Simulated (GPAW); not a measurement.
# ZrHg₃: crystal density minus free atoms

ZrHg₃ in the cubic space group Pm3̄m, with a = 4.458 Å. The map shows the electron density less that of free, spherical, neutral atoms set at the same places, in a plane through a Hg atom and its nearest neighbour. It comes from a density by PBE in GPAW (a 450 eV cutoff and 5 × 5 × 5 k-points). The geometry is the one relaxed with PBE. Red marks more electrons than in the free atoms, blue fewer; grey discs hide the 0.65 Å about each nucleus in or near the plane.

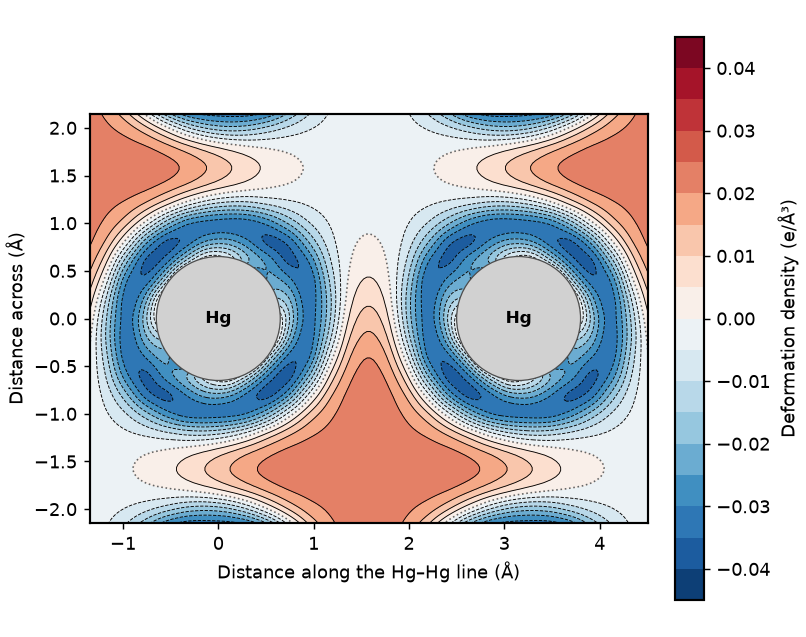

The two atoms are 3.15 Å apart. Halfway between them the deformation density is 0.015 e/Å³. There is no strong ridge between the nuclei, as is usual for metals, whose bonding electrons are spread over the whole crystal. The run says nothing on whether this crystal structure is the stable one.

Values given without a source come from calculations.

Measured cost: 21 s on 4 MPI ranks of Arm Neoverse N1, shared host (GPAW, SCF and density, PBE, ZrHg3, 4 atoms, k-mesh 5×5×5, cutoff 450 eV).
